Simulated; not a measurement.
## Single-point calculation of Ta2Se

- system: Ta2Se (3 atoms in the cell)
- method: DFT, r2SCAN, plane waves, PAW, no spin polarisation

The structure was built on a prototype by a generator; it need not be a known phase. Figures and captions count atoms from 1; the log counts them from 0 in places.

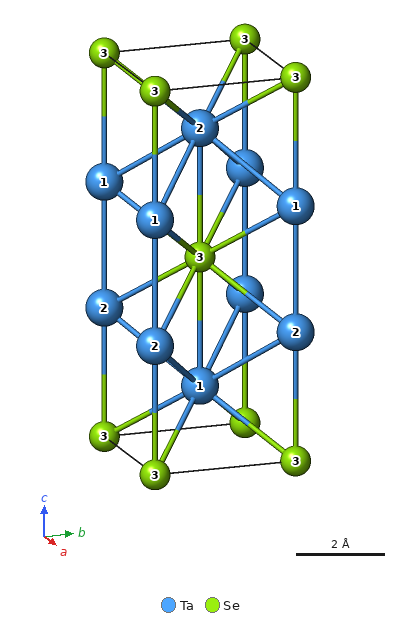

*The structure as given in the input (ball-and-stick view of the cell 2 times as large as that of the calculation, set on its symmetry axes, seen slightly off an axis; atoms are numbered from 1 in the order of the input).*

### Summary

| quantity | value |
| --- | --- |
| outcome | converged |
| space group (tolerance 0.01 Å) | I4/mmm (139) |
| electrons treated | 42 |
| free energy | −25366.4249 eV |
| Fermi energy | 18.527 eV |
| gap on the k-point mesh | none (metallic) |
| pressure | 0.11 GPa |
| largest force (length of the vector) | 0.039 eV/Å |
| hardware | 1 thread of Arm Neoverse V1, 24 GiB of memory available, shared host |
| wall time | 4.8 min |
| peak memory | 1.8 GiB |

### Remarks

Settings chosen away from the usual ones: scf.occupations.method set to fermi_dirac (from gaussian); scf.algorithm set to direct_min. Spin–orbit coupling is left out, which matters for Ta.

### Input file
```yaml
crystal:
  lattice:
    - [-1.7017151067, 1.7017151067, 4.5396146896]
    - [1.7017151067, -1.7017151067, 4.5396146896]
    - [1.7017151067, 1.7017151067, -4.5396146896]
  atoms:
    - { symbol: Ta, position: [0.6641887163, 0.6641887163, 0.0] }
    - { symbol: Ta, position: [0.3358112837, 0.3358112837, 0.0] }
    - { symbol: Se, position: [0.0, 0.0, 0.0] }
basis:
  ecutwfc: 500
kpoints:
  mp_grid: { grid: [18, 18, 18] }
hamiltonian:
  xc: r2scan
scf:
  occupations: { method: fermi_dirac, width: 0.1 }
  algorithm: direct_min
output:
  forces: true
  eigenvalues: true
  stress: true
```

Launched with:
```bash
dft run input.yaml --threads 1 --pin off --max-ram 2560MiB --backend cpu --events-out ev --progress --plain --runs-dir out
```

### Output
```
basis.fft_grid_basis auto: the FFT boxes are laid along the combinations [[1, 0, 1], [0, 1, 1], [0, 0, 1]] of the cell's own vectors, 3.403, 3.403 and 5.138 Å long. The dense box has 25×25×40 points. Along the cell's own vectors, as sized, it would have 40×40×40, 2.56 times as many. Of the 16 symmetry operations that the crystal satisfies within crystal.symmetry.tolerance (time reversal apart; of a slab, those that keep its plane) the dense box along the cell's own vectors carries 16, and the one as laid loses 12 of those. basis.fft_grid_basis: typed keeps the cell's own vectors: state it where this run's energies or levels are differenced outside the engine with another run's, or held beside a run that keeps those vectors.
Engine: dft, aarch64-unknown-linux-gnu
Pseudopotentials: kind: paw
Pseudopotential: Ta, paw, valence charge 13, recommended cutoff 500 eV (meta_gga), Ta.paw
Pseudopotential: Se, paw, valence charge 16, recommended cutoff 500 eV (meta_gga), Se.paw
Functional definition: r2SCAN
  parameter k0 = 0.174
  parameter k1 = 0.065
  parameter a1 = 4.9479
  exchange = r2scan_x(k0 = k0, k1 = k1, a1 = a1)
  correlation = r2scan_c
Crystal: 3 atoms, lattice volume = 52.584 Å³
Basis set: ecut = 500 eV, 1349 PW (Γ), FFT grids on a1+a3, a2+a3, a3, exchange–correlation on 100×100×160 points (64 copies of the dense FFT grid, shifted against one another)
Bands: 26, of which v1, the nominal top of the filled ones, is band 21 counted from 1 (20 counted from 0)
Symmetry: 16 space group operations
Space group: I4/mmm (ITA 139), of the structure as read, at distance tolerance 3.7e-5 Å
k-points: 480 of 5832
Non-local potential: Ta, projectors of the file, l = 0: 3, l = 1: 2, l = 2: 2, l = 3: 1
Non-local potential: Se, projectors of the file, l = 0: 2, l = 1: 2, l = 2: 3, l = 3: 1
PAW form: soft (Blöchl's): semilocal exchange-correlation on the pseudo side does not see the compensation charge
PAW frozen core: Ta, regenerated for the run's functional (the file was generated under x = pbe(κ = 0.804, μ = 0.2195149727645171), c = pbe(β = 0.06672455060314922))
PAW frozen core: Se, regenerated for the run's functional (the file was generated under x = pbe(κ = 0.804, μ = 0.2195149727645171), c = pbe(β = 0.06672455060314922))
PAW one-centre angular grid: Ta, 590 points (default); XC on 160 Gauss nodes
PAW one-centre angular grid: Se, 590 points (default); XC on 160 Gauss nodes
Initial density: superposition of atomic densities (neutral atoms: chi_scale 0, normalization atom), corrected by the library's trained network
Initial wavefunctions: pseudopotential atomic-orbital guess
Functional: x = r2scan, c = r2scan; τ floored in thin density (d = 2e-4 eV/Å³)
SCF iter   1: F=—  HF=-25366.362482 eV  |F-HF|=—  |Δ(HF+E_count)|=         —  Δρ=9.71e-3  dr2=6.20e-2  dr2_τ=3.71e-2  ethr=1.77e-3  ⟨swp⟩=5.2  Hψ=48125  notcnv=0
preconditioner: auto → Kerker (q_TF=auto, 2.628 Å⁻¹)  [metal: Δε(μ)=0.004 eV  Ē_g=7.388 eV  σ=0.100 eV  W_gap=0.01  n_scr=14 (ndim 8)  ℏωp=20.5 eV  f_vac=0.000  D(μ)=2.61/eV (n_scr^D=32)]
SCF iter   2: F=—  HF=-25366.429293 eV  |F-HF|=—  |Δ(HF+E_count)|=   6.68e-2  Δρ=3.42e-3  dr2=1.35e-2  dr2_τ=7.74e-4  ethr=1.48e-4  ⟨swp⟩=4.0  Hψ=32999  notcnv=0  defer=3
iter 3 solved again at ethr=1.95e-6 eV; its pass at ethr=3.21e-5 eV (dr2=8.21e-4 eV) is discarded
SCF iter   3: F=—  HF=-25366.425133 eV  |F-HF|=—  |Δ(HF+E_count)|=   4.16e-3  Δρ=9.93e-4  dr2=8.52e-4  dr2_τ=7.96e-5  ethr=1.95e-6  ⟨swp⟩=4.1  Hψ=55178  notcnv=0
SCF iter   4: F=—  HF=-25366.424896 eV  |F-HF|=—  |Δ(HF+E_count)|=   2.37e-4  Δρ=1.75e-4  dr2=3.54e-5  dr2_τ=2.35e-6  ethr=1.95e-6  ⟨swp⟩=3.0  Hψ=26290  notcnv=0
SCF iter   5: F=—  HF=-25366.424885 eV  |F-HF|=—  |Δ(HF+E_count)|=   1.14e-5  Δρ=4.20e-5  dr2=1.51e-6  dr2_τ=1.32e-7  ethr=8.42e-8  ⟨swp⟩=3.1  Hψ=27297  notcnv=0
SCF iter   6: F=—  HF=-25366.424884 eV  |F-HF|=—  |Δ(HF+E_count)|=   3.12e-7  Δρ=7.12e-6  dr2=6.97e-8  dr2_τ=3.17e-9  ethr=3.59e-9  ⟨swp⟩=4.0  Hψ=29746  notcnv=0
SCF iter   7: F=-25366.424884 eV  HF=-25366.424884 eV  |F-HF|=3.40e-9  |Δ(HF+E_count)|=   2.12e-8  Δρ=1.74e-6  dr2=1.83e-9  dr2_τ=2.04e-10  ethr=1.66e-10  ⟨swp⟩=3.9  Hψ=30415  notcnv=0
the search or the solves at the SCF's close seem to have found levels that the self-consistency loop had missed (the run counts 1). By its estimate they hold under 1e-12 electrons; where the run keeps them, the occupations were computed again with them
SCF 1 converged in 7 iterations: F = -25366.424884 eV  dr2 = 1.83e-9
  Residual-converged pass: ⟨swp⟩=3.2  Hψ=27662  notcnv=0  max |occ|·‖R‖ = 6.6e-6 eV (tolerance 6.7e-6 eV)  dr2=1.87e-9  dr2_τ=2.28e-10  dr2_onsite=2.71e-9  max |Δocc| = 4.2e-9
  greatest PAW one-centre occupation: 1.000 electrons in one spin orbital (limit 2), on the Se atom at site 2 (counted from 0), in its partial waves of l = 2
```

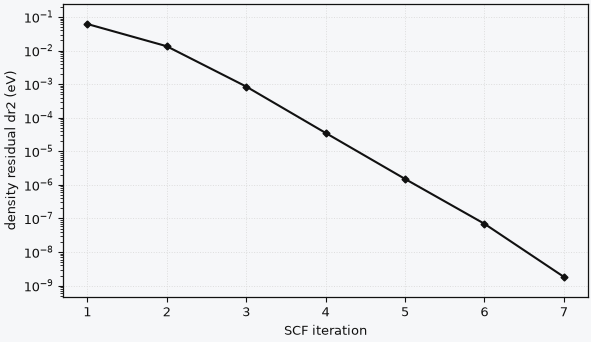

*Convergence of the self-consistent field: density residual dr2 against the SCF iteration.*

The residual falls at every step.

```
SCF converged after 7 iterations
Stability not checked: this state was not tested for a lower state beside it, because a direct minimisation reached the state, and no test of it is asked (direct_minimisation; see scf.lower_state_search)
Free energy (F): -25366.424884 eV
Harris-Foulkes:  -25366.424884 eV  (|F-HF|=3.40e-9)
Internal energy: -25366.336077 eV  (E = F + TS)
E sigma→0 (E₀):  -25366.380481 eV
Entropy (-TS):   -0.088807 eV (-29.602 meV/atom)
Fermi energy:    18.526786 eV
--- Per-component energies (eV) ---
  E_band       = -520.421238
  E_kinetic    = 855.550437
  E_local      = -3044.419720  (includes V_loc(G=0)·N_el)
  E_nonlocal   = -562.811304
  E_hartree    = 1395.972170
  E_xc         = -508.015745
  E_vxc        = -551.332705  (∫ρ·V_xc dr)
  E_paw        = -18772.712020  (= ΣΔE_a)
  E_vpaw       = -37.028077  (= ΣTr[D̂ρ^β])
  E_aug_tail   = -0.000046  (compensation charges beyond the density's cutoff)
  E_vtau       = 27.677312  (kinetic-family band-sum trace: ∫τ·v_τ [+ j·A + Jᵃ·Aᵃ] dr)
  E_ewald      = -4726.622518
  E_core_change = -3.277331  (= ΣΔE_core)
  E_smearing   = -0.088807  (= −TS)
  E_closure    = 0.000000  (closes the sum)
  Σ components = -25366.424884   (vs F -25366.424884, Δ=0.00e0)
--- Forces (eV/Å), atoms counted from 1 ---
  atom   1  Ta     0.00000000    -0.00000000     0.03878245
  atom   2  Ta    -0.00000000     0.00000000    -0.03878245
  atom   3  Se     0.00000000     0.00000000     0.00000000
  max |Σ_I F_I| component: 4.34e-18 eV/Å
--- Stress (GPa, compression-positive) ---
        0.006085       0.000000      -0.000000
        0.000000       0.006085       0.000000
       -0.000000       0.000000       0.329389
  P = ⅓ Tr σ = 0.1139 GPa (1.139 kbar)
--- Band table (eV; the first three rows and the last of 480) ---
  k-point 0: bands = ["-51.4468", "-51.3224", "-31.9447", "-31.9375", "-31.9375", "-31.9017", "-31.9001", "-17.5870", "-17.4589", "-17.4589", "-17.0400", "-17.0400", "-16.9326", "1.7644", "11.2332", "14.2489", "14.4039", "14.4039", "15.1190", "17.7758", "18.4704", "18.6387", "19.2127", "19.2127", "21.7594", "22.4749"]
  k-point 1: bands = ["-51.4449", "-51.3237", "-31.9446", "-31.9375", "-31.9375", "-31.9017", "-31.8999", "-17.5895", "-17.4660", "-17.4570", "-17.0528", "-17.0417", "-16.9269", "1.8232", "11.2981", "13.5821", "14.1621", "15.0044", "15.1734", "18.0892", "18.4632", "18.8486", "19.1006", "19.2123", "21.7243", "22.4061"]
  k-point 2: bands = ["-51.4393", "-51.3274", "-31.9444", "-31.9376", "-31.9375", "-31.9019", "-31.8995", "-17.5972", "-17.4865", "-17.4493", "-17.0890", "-17.0467", "-16.9125", "1.9900", "11.4856", "12.9222", "13.6251", "15.3317", "15.4718", "18.2958", "18.6945", "18.8223", "19.2140", "19.5878", "21.4663", "21.4954"]
  k-point 479: bands = ["-51.4297", "-51.3398", "-31.9445", "-31.9374", "-31.9374", "-31.9017", "-31.9001", "-17.4914", "-17.4914", "-17.2846", "-17.2546", "-17.0055", "-17.0055", "2.2084", "9.4996", "14.5070", "14.7264", "14.7264", "15.0397", "18.9623", "19.0572", "19.0572", "19.4596", "19.6649", "21.2608", "21.2608"]
```
